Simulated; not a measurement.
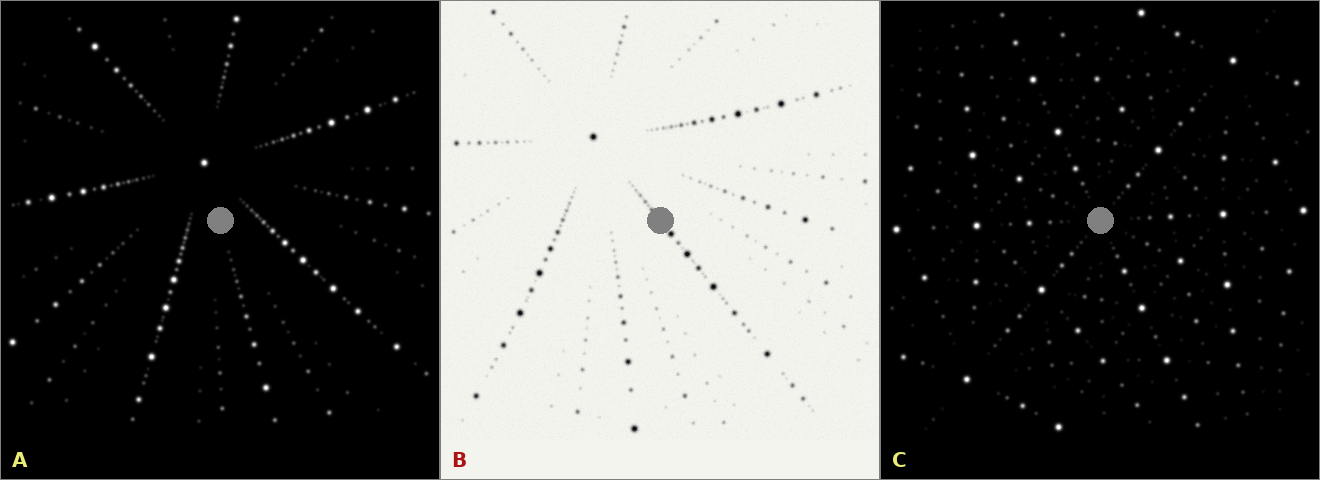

Simulated back-reflection Laue patterns (white X-rays, 0.45 to 2.2 Å, flat plate covering ±45° about the beam, kinematic intensities, seen from the source). Crystal: SnHgO2, space group R-3m (No. 166), a = 3.16 Å, c = 23.88 Å (hexagonal axes). Structure: the end point of a relaxation with the program, DFT LDA, scalar-relativistic, plane waves, PAW; the starting structure was generated, so it need not be a known form of this composition.

```cif
data_structure
_symmetry_space_group_name_H-M 'R-3m:H'
_symmetry_Int_Tables_number 166
_cell_length_a 3.1632
_cell_length_b 3.1632
_cell_length_c 23.8763
_cell_angle_alpha 90.000
_cell_angle_beta 90.000
_cell_angle_gamma 120.000
_cell_volume 206.89
loop_
_atom_site_label
_atom_site_type_symbol
_atom_site_symmetry_multiplicity
_atom_site_Wyckoff_symbol
_atom_site_fract_x
_atom_site_fract_y
_atom_site_fract_z
_atom_site_occupancy
Sn1 Sn 3 b 0.33333 0.66667 0.16667 1
Hg1 Hg 3 a 0.00000 0.00000 0.00000 1
O1 O 6 c 0.00000 0.00000 0.12431 1
```

Q: The directions [100], [101], [121] point towards the source, in some order. Which is which?

A: A: [101], symmetry 1 (no symmetry). B: [121], symmetry m (one mirror line). C: [100], symmetry 2 (a twofold rotation only). The Laue class is -3m.

Cost: the LDA cell relaxation behind this (4 atoms in its input) needed 94 s on one thread (processor not recorded). The program was a development build.
